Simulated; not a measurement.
# LaN (model cell, started as CsCl type): a soft mode frozen in

Wanted: the energy along a soft mode of LaN (model cell, started as CsCl type) and the structure at the end.

Main program and level: unnamed code; DFT PBEsol, scalar-relativistic, plane waves, PAW.

The structure was built from a prototype and need not be the compound's stable phase.

## (1) Set-up

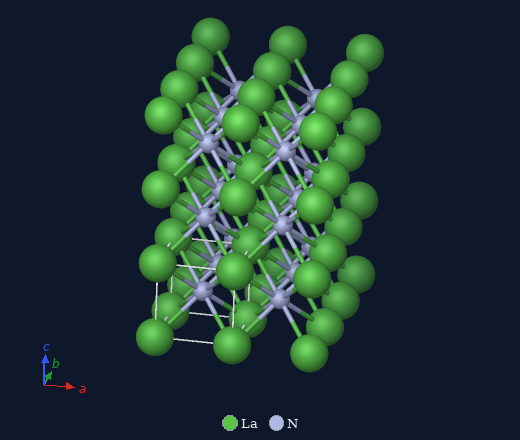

The cell as given, slightly off an axis (lanthanum green, nitrogen light blue). 2×3×3 cells are drawn. Some periodic images of atoms are drawn too.

## (2) The dispersion

The cell comes from relaxations at this level that are not shown. Stability and thermal properties need the whole zone. Linear response on a 4×4×4 q mesh gives force constants as far as a supercell of that size would.

Input file input.yaml:

```yaml
crystal:
  lattice:
    - [3.1239275038, 0.0, 0.0]
    - [0.0, 3.1239275038, 0.0]
    - [0.0, 0.0, 3.1239275038]
  atoms:
    - { symbol: La, position: [0.0, 0.0, 0.0] }
    - { symbol: "N", position: [0.5, 0.5, 0.5] }
kpoints:
  mp_grid: { grid: [12, 12, 12] }
hamiltonian:
  xc: pbesol
scf:
  occupations: { method: methfessel_paxton, width: 0.15 }
output:
  eigenvalues: true
phonons:
  method: dfpt
  qmesh: [4, 4, 4]
  temperatures: { t_max: 1000, t_step: 50 }
  qpath:
    path:
      - [[0.0, 0.0, 0.0], [0.0, 0.5, 0.0], [0.5, 0.5, 0.0], [0.0, 0.0, 0.0], [0.5, 0.5, 0.5], [0.0, 0.5, 0.0]]
      - [[0.5, 0.5, 0.5], [0.5, 0.5, 0.0]]
    npoints: 10
```

Command:

```bash
$ dft run input.yaml --threads 4 --pin off --max-ram 7168MiB --backend cpu --events-out ev --progress --plain --runs-dir out
```

Numbers of over 12 decimals in the logs are rounded to 6 here.

Log:

```text
Engine: dft, aarch64-unknown-linux-gnu
Pseudopotentials: kind: paw
Pseudopotential: La, paw, valence charge 11, recommended cutoff 420 eV (normal), La.paw
Pseudopotential: N, paw, valence charge 5, recommended cutoff 420 eV (normal), N.paw
Functional definition: PBEsol
  exchange = pbesol_x
  correlation = pbesol_c
Crystal: 2 atoms, lattice volume = 30.486 Å³
Basis set: ecut = 420 eV, 619 PW (Γ), exchange–correlation on 48×48×48 points (8 copies of the dense FFT grid, shifted against one another)
Bands: 12, of which v1, the nominal top of the filled ones, is band 8 counted from 1 (7 counted from 0)
Symmetry: 48 space group operations
k-points: 84 of 1728
Non-local potential: La, projectors of the file, l = 0: 3, l = 1: 2, l = 2: 2, l = 3: 3
Non-local potential: N, projectors of the file, l = 0: 2, l = 1: 2, l = 2: 1
PAW form: soft (Blöchl's): semilocal exchange-correlation on the pseudo side does not see the compensation charge
PAW frozen core: La, regenerated for the run's functional, and the local potential with it (the file was generated under x = pbe(κ = 0.804, μ = 0.219515), c = pbe(β = 0.066725))
PAW frozen core: N, regenerated for the run's functional, and the local potential with it (the file was generated under x = pbe(κ = 0.804, μ = 0.219515), c = pbe(β = 0.066725))
PAW one-centre angular grid: La, 590 points (default); XC on 64 Gauss nodes
PAW one-centre angular grid: N, 110 points (default); XC on 64 Gauss nodes
Initial density: superposition of atomic densities (neutral atoms: chi_scale 0, normalization atom), corrected by the library's trained network
Initial wavefunctions: pseudopotential atomic-orbital guess
Functional: x = pbesol(κ = 0.804, μ = 0.123457), c = pbesol(β = 0.046)
SCF iter   1: F=—  HF=-6541.477024 eV  |F-HF|=—  |Δ(HF+E_count)|=         —  Δρ=1.12e-2  dr2=3.26e-2  ethr=1.77e-3  ⟨swp⟩=3.6  Hψ=4404  notcnv=0
preconditioner: auto → none  [metal: Δε(μ)=0.091 eV  Ē_g=11.782 eV  σ=0.150 eV  W_gap=0.46  n_scr=6 (ndim 8)  ℏωp=25.2 eV  f_vac=0.000  D(μ)=0.34/eV (n_scr^D=0)  sad-step TF]
SCF iter   2: F=—  HF=-6541.471891 eV  |F-HF|=—  |Δ(HF+E_count)|=   5.13e-3  S|Δr|=    0.00e0  Δρ=4.63e-3  dr2=4.78e-3  ethr=2.04e-4  ⟨swp⟩=1.0  Hψ=1691  notcnv=0
SCF iter   3: F=—  HF=-6541.471225 eV  |F-HF|=—  |Δ(HF+E_count)|=   6.66e-4  S|Δr|=    0.00e0  Δρ=1.03e-3  dr2=2.92e-4  ethr=2.99e-5  ⟨swp⟩=2.1  Hψ=1340  notcnv=0
SCF iter   4: F=—  HF=-6541.471186 eV  |F-HF|=—  |Δ(HF+E_count)|=   3.95e-5  S|Δr|=    0.00e0  Δρ=1.19e-4  dr2=2.85e-6  ethr=1.82e-6  ⟨swp⟩=2.0  Hψ=1582  notcnv=0
SCF iter   5: F=—  HF=-6541.471185 eV  |F-HF|=—  |Δ(HF+E_count)|=   5.32e-7  S|Δr|=    0.00e0  Δρ=1.74e-5  dr2=3.72e-8  ethr=1.78e-8  ⟨swp⟩=2.3  Hψ=1425  notcnv=0
SCF iter   6: F=—  HF=-6541.471185 eV  |F-HF|=—  |Δ(HF+E_count)|=   5.03e-7  S|Δr|=    0.00e0  Δρ=2.84e-6  dr2=1.48e-9  ethr=2.32e-10  ⟨swp⟩=2.4  Hψ=1654  notcnv=0
SCF iter   7: F=-6541.471185 eV  HF=-6541.471185 eV  |F-HF|=1.82e-12  |Δ(HF+E_count)|=  1.40e-10  S|Δr|=    0.00e0  Δρ=2.41e-7  dr2=4.75e-12  ethr=1.00e-12  ⟨swp⟩=5.5  Hψ=4885  notcnv=0
SCF 1 converged in 7 iterations: F = -6541.471185 eV  dr2 = 4.75e-12
  greatest PAW one-centre occupation: 0.971 electrons in one spin orbital (limit 2), on the La atom at site 0 (counted from 0), in its partial waves of l = 0
Initial density: read from a saved state, or passed on in memory by an earlier SCF of this step, an earlier step, the calling program or the single point that the run made first
iter 1 solved again at ethr=4.64e-8 eV; its pass at ethr=3.10e-3 eV (dr2=7.42e-6 eV) is discarded
SCF iter   1: F=—  HF=-6541.471185 eV  |F-HF|=—  |Δ(HF+E_count)|=         —  Δρ=2.83e-7  dr2=1.63e-11  ethr=4.64e-8  ⟨swp⟩=3.0  Hψ=7793  notcnv=0
eigensolver tolerance schedule: the retry pair's looser diagonalisation over-reported the residual by 455180.25 of it (diagonalisation noise at an unbounded share of the residual, at the tolerance the schedule requests for it); recorded, not acted on — ethr = c·dr2/N_el stays at c = 1.0e-1
preconditioner: auto → none  [insulator: Δε(μ)=0.136 eV  Ē_g=11.830 eV  σ=0.150 eV  W_gap=0.65  n_scr=6 (ndim 8)  ℏωp=25.2 eV  f_vac=0.000  D(μ)=0.27/eV (n_scr^D=0)  ε∞_Penn≈5.5]
SCF iter   2: F=—  HF=-6541.471185 eV  |F-HF|=—  |Δ(HF+E_count)|=   3.54e-7  S|Δr|=    0.00e0  Δρ=3.14e-7  dr2=1.08e-11  ethr=1.00e-12  ⟨swp⟩=3.0  Hψ=2355  notcnv=0
SCF iter   3: F=-6541.471185 eV  HF=-6541.471185 eV  |F-HF|=9.09e-13  |Δ(HF+E_count)|=  1.82e-12  S|Δr|=    0.00e0  Δρ=2.15e-7  dr2=4.05e-12  ethr=1.00e-12  ⟨swp⟩=2.0  Hψ=2000  notcnv=0
SCF 2 converged in 3 iterations: F = -6541.471185 eV  dr2 = 4.05e-12
phonons: the bands overlap, so this run is a metal and interpolates without the dipole-dipole term. If the crystal is really an insulator or semiconductor, its LO-TO splitting is missing
NSCF: frozen V_eff on 84 k-points
WARN: eigensolver did not converge in 2 slots of this pass, the one above among them; of largest residual over every band (k=22): 1 band(s) unlocked (lowest unlocked band 11, counted from 0; max residual 1.02e-3 eV among the unlocked bands, 1.02e-3 eV over every band); of lowest unlocked band (k=22): band 11
NSCF: frozen V_eff on 196 k-points
DFPT response loops at q = (0, 0, 0) (fractional): preconditioner auto → Kerker (q_TF=auto, 2.450 Å⁻¹) (partly filled bands, converged f_vac=0.000); β = 1.00, the filter's whole step (`scf.mixing.beta` (0.50) is not read by the response loops under this deck's `scf.mixing.preconditioner`; to damp them name `kerker` or `kerker_dos`, under which they read `scf.mixing.beta`, and type it under 1.00, their step now; both keys bind the ground state too); Broyden in place of MSR1
NSCF: frozen V_eff on 1176 k-points
DFPT response loops at q = (0, 0, 0.25) (fractional): mixed as the last ones told, above
NSCF: frozen V_eff on 686 k-points
DFPT response loops at q = (0, 0, -0.5) (fractional): mixed as the last ones told, above
NSCF: frozen V_eff on 2016 k-points
DFPT response loops at q = (0, 0.25, 0.25) (fractional): mixed as the last ones told, above
NSCF: frozen V_eff on 1176 k-points
DFPT response loops at q = (0, 0.25, -0.5) (fractional): mixed as the last ones told, above
NSCF: frozen V_eff on 686 k-points
DFPT response loops at q = (0, -0.5, -0.5) (fractional): mixed as the last ones told, above
NSCF: frozen V_eff on 1872 k-points
DFPT response loops at q = (0.25, 0.25, 0.25) (fractional): mixed as the last ones told, above
NSCF: frozen V_eff on 2016 k-points
DFPT response loops at q = (0.25, 0.25, -0.5) (fractional): mixed as the last ones told, above
NSCF: frozen V_eff on 1176 k-points
DFPT response loops at q = (0.25, -0.5, -0.5) (fractional): mixed as the last ones told, above
NSCF: frozen V_eff on 392 k-points
DFPT response loops at q = (-0.5, -0.5, -0.5) (fractional): mixed as the last ones told, above
SCF converged after 7 iterations
Stability not checked: this state was not tested for a lower state beside it, because cold or Methfessel-Paxton smearing, or corrected tetrahedra, fill the levels in a way that the test cannot read (fill_not_monotonic; see scf.lower_state_search)
Free energy (F): -6541.471185 eV
Harris-Foulkes:  -6541.471185 eV  (|F-HF|=1.82e-12)
Internal energy: -6541.472608 eV  (E = F + TS)
E sigma→0 (E₀):  -6541.471540 eV
Entropy (-TS):   0.001424 eV (0.712 meV/atom)
Fermi energy:    14.921077 eV
--- Per-component energies (eV) ---
  E_band       = 50.975435
  E_kinetic    = 323.447248
  E_local      = -293.873243  (includes V_loc(G=0)·N_el)
  E_nonlocal   = 145.008430
  E_hartree    = 93.558114
  E_xc         = -199.423980
  E_vxc        = -225.376360  (∫ρ·V_xc dr)
  E_paw        = -5452.353808  (= ΣΔE_a)
  E_vpaw       = -85.346963  (= ΣTr[D̂ρ^β])
  E_aug_tail   = 0.000086  (compensation charges beyond the density's cutoff)
  E_ewald      = -1158.033062
  E_core_change = 0.197608  (= ΣΔE_core)
  E_smearing   = 0.001424  (= −TS)
  E_closure    = 0.000000  (closes the sum)
  Σ components = -6541.471185   (vs F -6541.471185, Δ=0.00e0)
--- Band table (eV; the first three rows and the last of 84) ---
  k-point 0: bands = [... 4 lower, 2.5509, 14.2705, 14.2705, 15.1919, 15.1919, 15.1919, 18.2660, 18.2660]
  k-point 1: bands = [... 4 lower, 2.8653, 14.3280, 14.3415, 15.1119, 15.1119, 15.1761, 18.2300, 18.2748]
  k-point 2: bands = [... 4 lower, 3.4030, 13.8504, 14.4947, 14.8840, 14.8840, 15.8660, 18.1218, 18.3019]
  k-point 83: bands = [... 4 lower, 3.5976, 10.4495, 10.4495, 10.4495, 18.4435, 18.4435, 18.4435, 18.9011]
--- Phonons (Γ-DFPT): 2 representative perturbations + reference (Σ response iterations 6) ---
  ASR residual: 3.470e-4 → 0.000e0 eV/Å²; symmetrization residual: 1.331e-7 eV/Å²
  ASR residual per site (eV/Å²): 3.47e-4 3.62e-5
  Γ frequencies (cm⁻¹): -287.42 -287.42 -287.42 0.00 0.00 0.00
--- Phonons (arbitrary-q DFPT): 10 irreducible q on the 4×4×4 mesh ---
  q = [0.0000, 0.0000, 0.0000] (star 1, of the zone-centre solve; hermiticity 6.89e-8, symmetrization 8.72e-13): -287.42 -287.42 -287.42 -0.00 -0.00 0.00
  q = [0.0000, 0.0000, 0.2500] (star 6, 4 solved perturbations in 1848 linear systems a pass and spin channel, the states on 588 of 1728 k-point pairs; hermiticity 4.21e-8, symmetrization 1.85e-13): -136.86 -136.86 42.68 42.68 130.88 403.73
  q = [0.0000, 0.0000, -0.5000] (star 3, 4 solved perturbations in 1078 linear systems a pass and spin channel, the states on 343 of 1728 k-point pairs; hermiticity 3.49e-14, symmetrization 5.13e-14): -105.11 -105.11 161.51 163.82 163.82 494.83
  q = [0.0000, 0.2500, 0.2500] (star 12, 4 solved perturbations in 3108 linear systems a pass and spin channel, the states on 1008 of 1728 k-point pairs; hermiticity 7.81e-8, symmetrization 6.46e-14): -116.73 22.73 92.86 109.48 270.23 413.46
  q = [0.0000, 0.2500, -0.5000] (star 12, 6 solved perturbations on 588 of 1728 k-point pairs; hermiticity 4.90e-8, symmetrization 6.95e-15): -118.39 73.76 94.62 148.16 304.56 441.68
  q = [0.0000, -0.5000, -0.5000] (star 3, 4 solved perturbations in 1078 linear systems a pass and spin channel, the states on 343 of 1728 k-point pairs; hermiticity 9.01e-9, symmetrization 1.92e-14): -126.01 -95.39 132.91 132.91 371.56 371.56
  q = [0.2500, 0.2500, 0.2500] (star 8, 2 solved perturbations on 936 of 1728 k-point pairs; hermiticity 9.71e-8, symmetrization 1.34e-13): 74.56 81.21 81.21 293.23 293.23 380.62
  q = [0.2500, 0.2500, -0.5000] (star 12, 4 solved perturbations in 3108 linear systems a pass and spin channel, the states on 1008 of 1728 k-point pairs; hermiticity 2.61e-8, symmetrization 1.37e-13): 27.53 69.71 132.10 276.91 320.80 410.98
  q = [0.2500, -0.5000, -0.5000] (star 6, 4 solved perturbations in 1848 linear systems a pass and spin channel, the states on 588 of 1728 k-point pairs; hermiticity 2.45e-8, symmetrization 1.08e-13): 29.01 117.24 117.24 291.77 378.76 378.76
  q = [-0.5000, -0.5000, -0.5000] (star 1, 2 solved perturbations on 196 of 1728 k-point pairs; hermiticity 1.90e-13, symmetrization 9.88e-13): 105.91 105.91 105.91 395.48 395.48 395.48
  sum rule: each row above includes the acoustic sum rule's correction from the zone centre's row sums; it moved no ω² by more than (0.84 cm⁻¹)²
  mesh force constants: q→R imaginary residual 4.88e-19; ASR residual 3.470e-4 → 0.000e0 eV/Å²; symmetrization residual 6.217e-15 eV/Å²
  interpolated dispersion: 62 rows × 6 modes
  density of states and harmonic sums: on the 20×20×20 q-mesh, interpolated from the force constants of a 4×4×4 supercell (no non-analytic term)
  largest difference from the sums on the solved wave vectors: F 1.10e-1 eV, S 1.39e-4 and C_V 3.91e-5 eV/K
  zero-point energy: 0.065076 eV/cell   skipped modes (ω ≤ 0): 361, of them read as no rigid motion or as one in doubt: 358 (1.181e0 modes/cell left out, lowest -287.42 cm⁻¹)   left out of the sums: 1.97e-1 of the cell's modes: C_V's classical limit lies that fraction below 3 k_B per atom; for a crystal, a wire or a layer, F and S can be off by more, and a phonons.interpolated_qmesh denser along its periods is the remedy for the sampling
```

Run time: 4.6 min. Hardware: 4 threads of Arm Neoverse N1, shared host; peak memory 1.4 GiB; 18 min of CPU time.

The column dr2 measures how far the density is from self-consistency, as an energy; F and HF (Harris–Foulkes) agree once it is small.

Numbers from this step:

```
volume per atom                                         : 15.24 Å³
gap on the k-mesh                                       : 0 eV
sum-rule residual before enforcement                    : 3.47e-4 eV/Å²
lowest frequency on the path                            : -287.4 cm⁻¹
point group                                             : m-3m
highest frequency on the path or at a solved wavevector : 494.8 cm⁻¹
highest optical mode at the zone centre (no LO-TO term) : -287.4 cm⁻¹
lowest optical zone-centre mode                         : -287.4 cm⁻¹
lowest mode on the q mesh (acoustic modes at Γ apart)   : -287.4 cm⁻¹
```

Frequencies (cm⁻¹) solved at each irreducible wavevector; negative means imaginary. Frequencies by wavevector, by row:

```tsv
q in reciprocal lattice units	star	mode 1	mode 2	mode 3	mode 4	mode 5	mode 6
0 0 0	1	-287.4	-287.4	-287.4	0	0	0
0 0 0.25	6	-136.9	-136.9	42.7	42.7	130.9	403.7
0 0 -0.5	3	-105.1	-105.1	161.5	163.8	163.8	494.8
0 0.25 0.25	12	-116.7	22.7	92.9	109.5	270.2	413.5
0 0.25 -0.5	12	-118.4	73.8	94.6	148.2	304.6	441.7
0 -0.5 -0.5	3	-126	-95.4	132.9	132.9	371.6	371.6
0.25 0.25 0.25	8	74.6	81.2	81.2	293.2	293.2	380.6
0.25 0.25 -0.5	12	27.5	69.7	132.1	276.9	320.8	411
0.25 -0.5 -0.5	6	29	117.2	117.2	291.8	378.8	378.8
-0.5 -0.5 -0.5	1	105.9	105.9	105.9	395.5	395.5	395.5
```

Interpolated from a 4×4×4 q mesh. The phonon branches at the labelled points (cm⁻¹):

```tsv
point	branch 1	branch 2	branch 3	branch 4	branch 5	branch 6
Γ	-287	-287	-287	0	0	0
X	-105	-105	162	164	164	495
M	-126	-95	133	133	372	372
Γ	-287	-287	-287	0	0	0
R	106	106	106	396	396	396
X	-105	-105	162	164	164	495
jump to R	106	106	106	396	396	396
M	-126	-95	133	133	372	372
```

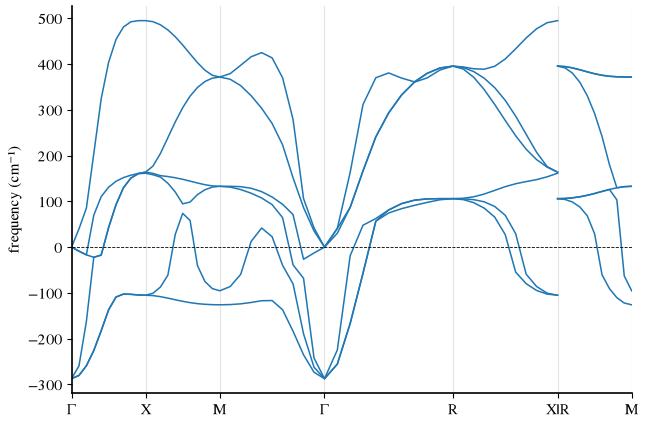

Phonon branches along the path.

Symmetry leaves 10 wavevectors to solve. The lowest mode among them, the acoustic zeros apart, lies at Γ and is imaginary, 287.4i cm⁻¹, so the energy falls along it.

## (3) The mode frozen in, largest atomic shift 0 Å

The mode followed lies at Γ with frequency 287.4i cm⁻¹ and is 3-fold degenerate, the softest among the wavevectors solved. At small amplitude the distorted cell has space group no. 38 by a symmetry search on the positions. The undistorted cell that holds it gives the zero of energy on the same k mesh.

input.yaml, the sections that differ from step 2:

```yaml
output:
  forces: true
  stress: true
  eigenvalues: true
# crystal, kpoints, hamiltonian, scf: as in step 2
# phonons: removed
```

Log:

```text
[...]
Crystal: 2 atoms, lattice volume = 30.486 Å³
Basis set: ecut = 420 eV, 619 PW (Γ), exchange–correlation on 48×48×48 points (8 copies of the dense FFT grid, shifted against one another)
Bands: 12, of which v1, the nominal top of the filled ones, is band 8 counted from 1 (7 counted from 0)
Symmetry: 48 space group operations
[...]
k-points: 84 of 1728
[...]
--- Band table (eV; the first three rows and the last of 84) ---
  k-point 0: bands = [... 4 lower, 2.5509, 14.2705, 14.2705, 15.1918, 15.1918, 15.1918, 18.2660, 18.2660]
  k-point 1: bands = [... 4 lower, 2.8653, 14.3280, 14.3415, 15.1119, 15.1119, 15.1761, 18.2300, 18.2748]
  k-point 2: bands = [... 4 lower, 3.4030, 13.8504, 14.4947, 14.8840, 14.8840, 15.8660, 18.1218, 18.3019]
  k-point 83: bands = [... 4 lower, 3.5975, 10.4494, 10.4494, 10.4494, 18.4435, 18.4435, 18.4435, 18.9011]
[key lines of the parts left out:]
SCF converged after 6 iterations
Free energy (F): -6541.471185 eV
Fermi energy:    14.921066 eV
P = ⅓ Tr σ = 0.0057 GPa (0.057 kbar)
```

Run time: 1.1 s. Hardware: 4 threads; peak memory 0.33 GiB; 3.6 s of CPU time.

This step gave:

```yaml
pressure: 0.005674 GPa
energy_from_the_undistorted_cell: 0 meV/atom
```

The run ends at a pressure of 0.01 GPa.

## (4) The mode frozen in, largest atomic shift 0.32 Å

The atoms are moved along the unstable eigenvector, the largest shift by 0.32 Å, with the cell fixed.

input.yaml, the sections that differ from step 3:

```yaml
crystal:
  lattice:
    - [3.1239275038, 0.0, 0.0]
    - [0.0, 3.1239275038, 0.0]
    - [0.0, 0.0, 3.1239275038]
  atoms:
    - { symbol: La, position: [0.0, 0.007303984, 0.007303984] }
    - { symbol: "N", position: [0.5, 0.4275674068, 0.4275674068] }
# kpoints, hamiltonian, scf, output: as in step 3
```

Log:

```text
[...]
Crystal: 2 atoms, lattice volume = 30.486 Å³
Basis set: ecut = 420 eV, 619 PW (Γ), exchange–correlation on 48×48×48 points (8 copies of the dense FFT grid, shifted against one another)
Bands: 12, of which v1, the nominal top of the filled ones, is band 8 counted from 1 (7 counted from 0)
Symmetry: 4 space group operations
[...]
k-points: 301 of 1728 (time reversal used)
[...]
--- Band table (eV; the first three rows and the last of 301) ---
  k-point 0: bands = [... 4 lower, 2.9153, 13.1506, 13.6547, 15.0484, 15.7869, 16.4057, 18.3503, 18.3505]
  k-point 1: bands = [... 4 lower, 3.1569, 13.2462, 13.6970, 14.9603, 15.7216, 16.3539, 18.3247, 18.3615]
  k-point 2: bands = [... 4 lower, 3.6075, 13.2621, 13.7216, 14.7135, 15.6984, 16.4593, 18.2268, 18.3947]
  k-point 300: bands = [... 4 lower, 3.2911, 10.3914, 10.5991, 10.8718, 18.5399, 18.5478, 18.5619, 18.9193]
[key lines of the parts left out:]
SCF converged after 6 iterations
Free energy (F): -6541.540718 eV
Fermi energy:    15.204078 eV
P = ⅓ Tr σ = 4.3566 GPa (43.566 kbar)
```

Run time: 4.8 s. Hardware: 4 threads; peak memory 0.44 GiB.

This step gave:

- pressure: 4.357 GPa
- gap on the k-mesh: 0.3800 eV
- energy from the undistorted cell: -34.60 meV/atom

The energy, extrapolated to zero smearing, is -34.60 meV/atom against the undistorted cell.

The run ends at a pressure of 4.36 GPa, with forces up to 0.0012 eV/Å.

## (5) Energy along the mode, all amplitudes (two of the runs are shown above)

An imaginary frequency means negative curvature, so the energy should fall and then rise again as anharmonic terms take over.

Numbers from this step:

```yaml
depth_at_the_lowest_point_sampled: 34.60 meV/atom
largest_atomic_shift_at_that_point: 0.32 Å
```

Table of energy from the parent by largest atomic shift:

```tsv
largest atomic shift (Å)	energy from the parent (meV/atom)
0.000	0
0.040	-1.79
0.080	-6.29
0.140	-15.4
0.220	-27.4
0.320	-34.6
0.450	-15.6
0.600	79.0
```

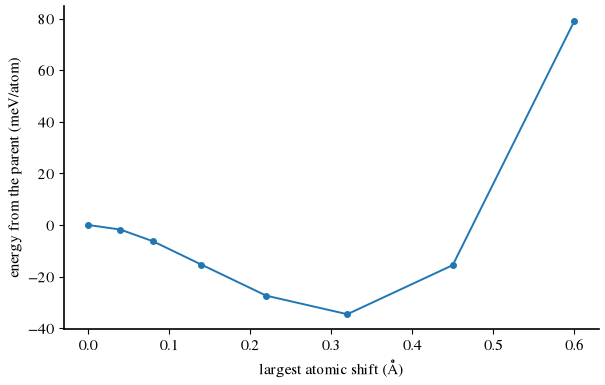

Energy from the parent, plotted against largest atomic shift.

Displacement at unit largest shift by atom:

```tsv
atom	x (Å)	y (Å)	z (Å)	size
La1	0.000	0.071	0.071	0.100
N2	0.000	-0.707	-0.707	1.000
```

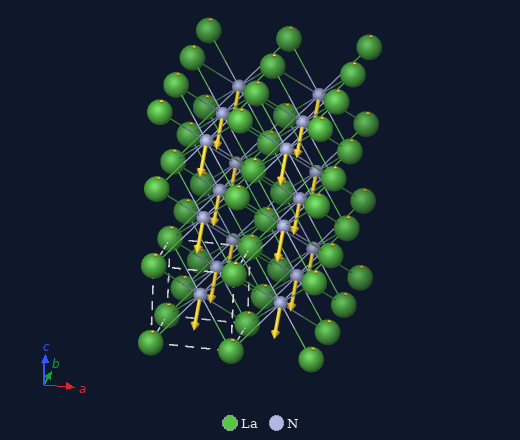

Displacement at unit largest shift as arrows, the longest 1.000 Å. 2×3×3 cells are drawn. Some periodic images of atoms are drawn too.

The lowest of the steps tried is at 0.32 Å, 34.6 meV/atom below the parent; the bottom of the well need not coincide with a step.

(Continued in part 2 of 3.)

[Logs are printed without paths, hosts, clocks, repeated set-up lines and the standing remarks that a program may print on its own settings, such as how far it seeks lower states.]

[Hosts, paths, dates, database ids (printed as entryN), source tags and the programs' standing remarks are cut or masked in the printed files.]
